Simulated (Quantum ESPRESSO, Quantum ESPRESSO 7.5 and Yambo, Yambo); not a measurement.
## GeH (chair-type functionalised monolayer): bands and cutoff in G0W0 with Yambo

Aim: raise bands and screening cutoff together for GeH (chair-type functionalised monolayer) and follow gap.

Main program and level: Quantum ESPRESSO 7.5 and Yambo 5.3.0; PBE and many-body steps on it, plane waves.

## Step 1: Starting point

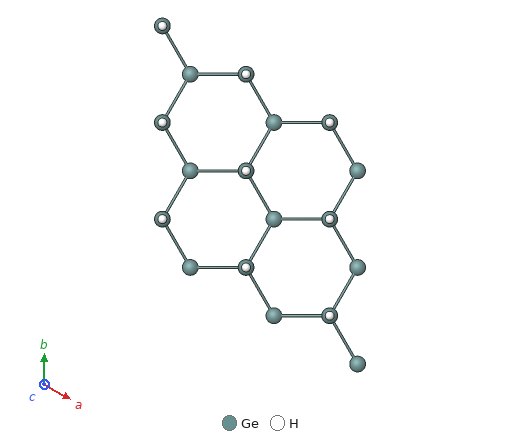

Start, viewed from above; germanium teal, hydrogen white. 3×3×1 cells are drawn.

The cell holds 4 atoms: 2 Ge and 2 H. Cell: a = 4.071 Å, b = 4.071 Å, c = 17.000 Å, α = 90.0°, β = 90.0°, γ = 120.0°. Vacuum lies along c.

The structure was relaxed with PBE. The runs that relaxed it are not among those shown.

## Step 2: Empty states on the mesh, 6×6×1 mesh, 347 bands

This step: Quantum ESPRESSO 7.5; DFT, PBE, plane waves, norm-conserving pseudopotentials.

The sums over transitions need many empty states on a uniform mesh; this step solves for them.

Input file pw.in:

```
&control
  calculation = 'nscf'
  prefix = 'x'
  outdir = 'o'
  pseudo_dir = 'pseudo'
/
&system
  ibrav = 0
  nat = 4
  ntyp = 2
  ecutwfc = 116.0
  nbnd = 347
  force_symmorphic = .true.
/
&electrons
  conv_thr = 1e-9
  electron_maxstep = 80
  diago_full_acc = .true.
  diago_thr_init = 5e-6
/
ATOMIC_SPECIES
  Ge 72.63 Ge.upf
  H 1.008 H.upf
CELL_PARAMETERS angstrom
  4.0713161143 -0.0000000001 0.0000000000
  -2.0356580571 3.5258631818 0.0000000000
  0.0000000000 0.0000000000 17.0000000000
ATOMIC_POSITIONS crystal
  Ge 0.3333333333 0.6666666667 0.5216208594
  Ge 0.6666666667 0.3333333333 0.4783791406
  H 0.3333333333 0.6666666667 0.6128782316
  H 0.6666666667 0.3333333333 0.3871217684
K_POINTS automatic
  6 6 1 0 0 0
```

The run is started by

```bash
$ OMP_NUM_THREADS=1 mpirun -n 4 pw.x -nk 4 -in pw.in > pw.out
```

What it wrote:

```text
Program PWSCF v.7.5 starts

     This program is part of the open-source Quantum ESPRESSO suite
     for quantum simulation of materials; please cite
         "P. Giannozzi et al., J. Phys.:Condens. Matter 21 395502 (2009);
         "P. Giannozzi et al., J. Phys.:Condens. Matter 29 465901 (2017);
         "P. Giannozzi et al., J. Chem. Phys. 152 154105 (2020);
     in publications or presentations arising from this work. More details at

     Atomic positions and unit cell read from directory:
     o/x.save/

     Message from routine setup:
[...]
20.2596  20.3841  20.7849  21.0222  21.2818  21.4022  21.4307  21.9081
     [... 32 further rows ...]
    67.9655  68.1047  68.1462  68.3295  68.3695  68.5376  68.6094  68.6257
    68.6929  68.9753  69.4063

          k =-0.0000-0.5774 0.0000 ( 34740 PWs)   bands (ev):

     [... further k-points ...]

     highest occupied, lowest unoccupied level (ev):    -2.0913   -1.0835

     XML data file, pseudopotentials, collected wavefunctions

=------------------------------------------------------------------------------=
   JOB DONE.
=------------------------------------------------------------------------------=
```

The job ended after 6.1 min (4 MPI ranks of Arm Neoverse V1, shared host; peak memory 4.3 GiB).

This step gave:

```
gap                                                           : 1.008 eV
k of the valence top                                          : 0, 0, 0
k of the conduction bottom                                    : 0, 0, 0
least direct gap                                              : 1.008 eV
k points computed                                             : 7
lowest point of the top converged band, above the valence top : 70.8833 eV
```

On this mesh the gap is 1.008 eV.

The density comes from a self-consistent run that is not shown.

## Step 3: Conversion and set-up

This step: Yambo 5.3.0; conversion and set-up on PBE, plane waves, norm-conserving pseudopotentials.

The states are converted to the many-body program's format and the q mesh is built.

The run is started by

```bash
$ (cd o/x.save; p2y > p2y.log; mv SAVE ../..); yambo > setup.log
```

What it wrote:

```text
 Yambo, version 5.3.0

 [02] CORE Variables Setup
 =========================

  [02.01] Unit cells
  ==================

  Cell kind             :  HCP
  Atoms in the cell     :  Ge  H
  number of Ge atoms    :  2
  number of H  atoms    :  2

  List of atomic masses
  Mass of Ge    :  72.63000
  Mass of H     :  1.008000

  List of atomic coordinates    : [cc]
  Ge1       : -0.32169E-09   4.4419       16.757      order 1
  Ge2       :   3.84684   2.22097  15.36809  order 2
  H1       : -0.32169E-09   4.4419       19.689      order 3
[...]
BZ  Q-points                                      :   36

 K/Q-points units:
 rlu = crystal or reduced units; cc = cartesian coordinates; iku = interal k-units

 Q [1]          [rlu]:  0.000000  0.000000  0.000000
 Q [2]          [rlu]: -0.18861E-17  0.16667       0.0000
 Q [3]          [rlu]: -0.37721E-17  0.33333       0.0000
 Q [4]          [rlu]:  0.56582E-17 -0.50000       0.0000
 Q [5]          [rlu]:  0.166667  0.166667  0.000000
 Q [6]          [rlu]:  0.166667  0.333333  0.000000
 Q [7]          [rlu]:  0.333333  0.333333  0.000000

  [03.01] X indexes
  =================

   [03.01.01] Sigma indexes
   ========================

 [06] Game Over & Game summary
```

## Step 4: 90 bands, 81.6 eV

G0W0 replaces the xc potential by the self-energy, built once from these orbitals. Only a window of levels is corrected, while the sums run over the empty bands that the input names.

This step: G0W0 on PBE, plane waves, norm-conserving pseudopotentials.

Input file gw1.in:

```
HF_and_locXC
gw0
dyson
ppa
em1d
rim_cut
rim_w
RandQpts= 3000000
RandGvec= 100 RL
CUTGeo= "slab z"
RandGvecW= 9 RL
EXXRLvcs= 116 Ry
VXCRLvcs= 464 Ry
Chimod= "HARTREE"
% BndsRnXp
 1 | 90 |
%
NGsBlkXp= 6 Ry
% LongDrXp
 1 | 1 | 0 |
%
% GbndRnge
 1 | 90 |
%
DysSolver= "n"
ExtendOut
PPAPntXp= 27.21138 eV
% QPkrange
 1 | 1 | 22 | 25 |
%
```

The run is started by

```bash
$ OMP_NUM_THREADS=1 mpirun -n 4 yambo -F gw1.in -J gw1 -C gw1 > gw1.log
```

What it wrote:

```text
 Yambo, version 5.3.0

 [02] CORE Variables Setup
 =========================

  [... cell, symmetries and grids as in the set-up ...]

  [02.05] Energies & Occupations
  ==============================

  [X] === General ===
  [X] Electronic Temperature                        :  0.000000  0.000000 [eV K]
  [X] Bosonic    Temperature                        :  0.000000  0.000000 [eV K]
  [X] Finite Temperature mode                       : no
  [X] El. density                                   :  0.18850E+24 [cm-3]
  [X] Fermi Level                                   : -2.091276 [eV]

  [X] === Gaps and Widths ===
  [X] Conduction Band Min                           :  1.007750 [eV]
  [X] Valence Band Max                              :  0.000000 [eV]
  [X] Filled Bands                                  :  23
  [X] Empty Bands                                   :    24   347
  [X] Direct Gap                                    :  1.007750 [eV]
  [X] Direct Gap localized at k                     :  1
  [X] Indirect Gap                                  :  1.007750 [eV]
  [X] Indirect Gap between kpts                     :  1  1
  [X] Last valence band width                       :  3.002820 [eV]
  [X] 1st conduction band width                     :  3.376807 [eV]

 [03] Transferred momenta grid and indexing
 ==========================================

 IBZ Q-points                                      :   7
 BZ  Q-points                                      :   36

 K/Q-points units:
 rlu = crystal or reduced units; cc = cartesian coordinates; iku = interal k-units

 Q [1]          [rlu]:  0.000000  0.000000  0.000000
 Q [2]          [rlu]: -0.18861E-17  0.16667       0.0000
 Q [3]          [rlu]: -0.37721E-17  0.33333       0.0000
 Q [4]          [rlu]:  0.56582E-17 -0.50000       0.0000
 Q [5]          [rlu]:  0.166667  0.166667  0.000000
 Q [6]          [rlu]:  0.166667  0.333333  0.000000
 Q [7]          [rlu]:  0.333333  0.333333  0.000000

 [04] Coloumb potential Random Integration (RIM)
 ===============================================

 Performing RIM of v_slab

  [04.01] RIM initialization
  ==========================

  * Diagonal components only detected *

  8 x (sBL volume)        :  0.033472 [a.u.]
  sBZ random points       :  3000000
  Points outside the sBZ  :  24000829
  RL volume               :  0.150624 [a.u.]
  Integrated volume       :  0.150619 [a.u.]

  [04.02] RIM integrals
  =====================

  Gamma point sphere radius             :  0.036904 [a.u.]
  Points outside the sphere             :  2398884
  [Int_sBZ(q=0) 1/q^2]*(Vol_sBZ)^(-1/3) =:  7.533495
                                 should be <:  7.795600

  Summary of Coulomb integrals for non-metallic bands |Q|[au] RIM/Bare

  Q [1] 0.100000E-4 0.966378 * Q [2] 0.157168 1.019306
  Q [5] 0.272223 1.030430 * Q [3] 0.314336 1.027095
  Q [6] 0.415828 1.018589 * Q [4] 0.471504 1.015058
  Q [7] 0.544446 1.011461
  Non-periodic chartesian directions : none
  Optical renormalization            :  32.12534 [au]
  Polarizability dimension           : length

 [05] Coloumb potential CutOffslab
 =================================

 Cut directionsZ
 Slab Cutoff:Z
 Symmetry test passed : yes

 [06] Dipoles
 ============

  [06.01] Setup: observables and procedures
  =========================================

 [07] Dynamic Dielectric Matrix (PPA)
 ====================================

 [WR./gw1//ndb.pp]---------------------------------------------------------------
  Brillouin Zone Q/K grids (IBZ/BZ)                :    7   36    7   36
  RL vectors                                       :   39853 [WF]
  Coulomb cutoff potential                         : slab z
  Electronic Temperature                           :  0.000000 [K]
  Bosonic    Temperature                           :  0.000000 [K]
  PPA    diel. fun.  energies                      : Perdew, Burke & Ernzerhof(X)+Perdew, Burke & Ernzerhof(C)
  wavefunctions                                    : Perdew, Burke & Ernzerhof(X)+Perdew, Burke & Ernzerhof(C)
  Global Gauge                                     : length
  X matrix size                                    :   379
  X band range                                     :    1   90
  X e/h energy range                               : -1.000000 -1.000000 [eV]
  X Time ordering                                  : R
  X Hxc Kernel                                     : HARTREE
  X Drude frequency                                :  0.000000  0.000000
  X poles                                          :  100.0000 [o/o]
  RL vectors in the sum                            :   39853
  [r,Vnl] included                                 : yes
  Field direction                                  :  0.707107E-5  0.707107E-5   0.00000
  BZ energy Double Grid                            : no
  BZ energy DbGd points                            : 0
  BZ Q point size factor                           : -1.000000
  X Optical Averaged directions                    : none

 [08] Local Exchange-Correlation + Non-Local Fock
 ================================================

 [VXC] Plane waves :  278087
 [EXS] Plane waves :   34749

 QP @ state[ 1 ] K range:  1  1
 QP @ state[ 1 ] b range:  22  25

 [xc] Functional : Perdew, Burke & Ernzerhof(X)+Perdew, Burke & Ernzerhof(C)
 [xc] LIBXC used to calculate xc functional
  PP Number of Atomic Species                      :  2
  NLCC RL compoments                               :  278087
  PP Number of Atomic Species                      :  2
  NLCC RL compoments                               :  278087

 [xc] E_xc :  -46.89961 [Ha]
      E_xc :  -93.79922 [Ry]

  Local XC kind (lXC) : Perdew, Burke & Ernzerhof(X)+Perdew, Burke & Ernzerhof(C)
  Non-Local XC kind (nlXC) : Hartree-Fock

  Corrections @ K [1] :  [eV]
 <22|nlXC|22> = -14.34571  0.11597E-16 <22|lXC|22> = -13.05089 -0.18882E-15
 <23|nlXC|23> = -14.34575 -0.25613E-17 <23|lXC|23> = -13.05090  0.28323E-15
 <24|nlXC|24> = -9.603991  0.12425E-17 <24|lXC|24> = -12.89271  0.18283E-31
 <25|nlXC|25> = -2.993863 -0.94221E-18 <25|lXC|25> = -6.002837  0.75318E-28

 [09] Dyson equation: Newton solver
 ==================================

  [09.01] RIM-W interpolation
  ===========================

  [WARNING] RIM-W works only for 2D semiconductors with slab cutoff
  Found compatible q grid: 2D
  q_min[ 1 ]:  0.16667      0.23454E-11   0.0000     [rlu]
   0.166667  0.083333  0.000000 [iku]
  q_min[ 2 ]:  0.18861E-17  0.16667       0.0000     [rlu]
   0.47270E-11  0.16667       0.0000     [iku]
  G-vectors :   9
  G-vectors loaded:   63
  Number of interpolated frequencies:  2

  Evaluating coefficients q = 0
  Evaluating coefficients q = 0

  [09.02] RIM-W integrals
  =======================

  8 x (sBL volume)        :  0.033472 [a.u.]
  sBZ random points       :  3000000
  Points outside the sBZ  :  24000829
  RL volume               :  0.150624 [a.u.]
  Integrated volume       :  0.150619 [a.u.]

  [09.03] RIM integrals
  =====================

  Comparison between head Wc = W - v averages: < Wc > [au] RIM-W/RIM

   < -Wc [Q = 1] > 0.347898E-1 0.769368E-4 * < -Wc [Q = 2] > 0.003592 0.003418
   < -Wc [Q = 3] > 0.598835E-3 0.582590E-3 * < -Wc [Q = 4] > 0.194881E-3 0.191950E-3
   < -Wc [Q = 5] > 0.897678E-3 0.870765E-3 * < -Wc [Q = 6] > 0.283192E-3 0.279265E-3
   < -Wc [Q = 7] > 0.133541E-3 0.132573E-3

  Comparison between head Wc = W - v averages: < Wc > [au] RIM-W/RIM

   < -Wc [G = 1,G`=0] > 0.347898E-1 0.769368E-4 * < -Wc [G = 2,G`=0] >-0.001724 0.000000
   < -Wc [G = 3,G`=0] >-0.001724 0.000000 * < -Wc [G = 4,G`=0] > 0.118029E-3  0.00000
   < -Wc [G = 5,G`=0] > 0.118016E-3  0.00000 * < -Wc [G = 6,G`=0] >-0.301988E-4  0.00000
   < -Wc [G = 7,G`=0] >-0.301853E-4  0.00000 * < -Wc [G = 8,G`=0] > 0.278648E-6  0.00000
   < -Wc [G = 9,G`=0] > 0.277440E-6  0.00000

 [10] G0W0 (W PPA)
 =================

 [  GW  ] Bands range     :    1   90
 [GW/PPA] G damping       :  0.100000 [eV]

 QP @ state[ 1 ] K range:  1  1
 QP @ state[ 1 ] b range:  22  25

  Sc/G bands                                       :    1   90
  Sc/G damping                                     :  0.100000 ev
  Sc bands terminator                              : no
  Sx RL components                                 :   34749

  QP @ state[ 1 ] K range                          :  1  1
  QP @ state[ 1 ] b range                          :  22  25
  GF energies kind                                 : Perdew, Burke & Ernzerhof(X)+Perdew, Burke & Ernzerhof(C)
  GF WF`s kind                                     : Perdew, Burke & Ernzerhof(X)+Perdew, Burke & Ernzerhof(C)
  Xs energies kind                                 : Perdew, Burke & Ernzerhof(X)+Perdew, Burke & Ernzerhof(C)
  Xs WF`s kind                                     : Perdew, Burke & Ernzerhof(X)+Perdew, Burke & Ernzerhof(C)

 [14] Game Over & Game summary
```

Numbers from this step:

- G0W0 gap on the points computed: 2.124 eV
- starting gap on the mesh: 1.008 eV
- k of the valence top: 0, 0, 0
- k of the conduction bottom: 0, 0, 0
- least direct G0W0 gap on the computed points: 2.124 eV
- Z at the valence top: 0.7167
- Z at the conduction bottom: 0.7167

The gap on the mesh goes from 1.01 eV to 2.12 eV, a correction of +1.12 eV.

(Part 1 of 2 ends here.)

[Paths, hosts, dates, memory and timing lines, banners, echoed tables and standing remarks are left out of the program output.]

[Logs are printed without paths, hosts, clocks, repeated set-up lines and the standing remarks that a program may print on its own settings, such as how far it seeks lower states.]

[Runs of the session that timed out or met a known fault of the program may be left out.]

[Hosts, paths, dates, database ids (printed as entryN), source tags and the programs' standing remarks are cut or masked in the printed files.]
